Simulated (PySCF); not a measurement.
CH₃N₂OSi, doublet, SMILES `N#C[SiH](N)[O]`.

PySCF calculation, BP86/def2-SVPD, gas phase; geometry: GFN2-xTB. No frequency check shows the geometry to be a minimum. The stability of the open-shell solution wasn't checked. GFN2-xTB doesn't know the spin state, so this open-shell geometry is rough.

Cartesian coordinates (Å):

```
N1      -2.4784    0.0985    0.1782
C2      -1.3607    0.0969   -0.0300
Si3      0.5467    0.1636   -0.3093
N4       0.8276   -1.4756    0.2021
O5       1.2224    1.3460    0.3581
H6       0.4357   -0.0133   -1.7732
H7       0.3610   -2.2860   -0.1668
H8       1.4905   -1.7015    0.9227
```

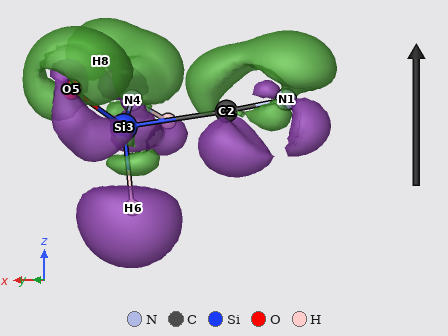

Change of the electron density in a uniform field of 0.21 V/Å along +z (arrow), surfaces at ±0.0015 e/Å³ (purple: gain, green: loss).

The field was applied in both directions; the picture shows the one opposite to the script's first.

Question: How large is the response?

Answer: The induced dipole is 0.50 D (along the field); α along this axis, from the fields in both directions, is 49 bohr³ (7.2 Å³).

Cost: the PySCF run behind this (8 atoms in its input) took 2.4 min on one thread of Intel Xeon at 2.7 GHz. The host was shared with other jobs.
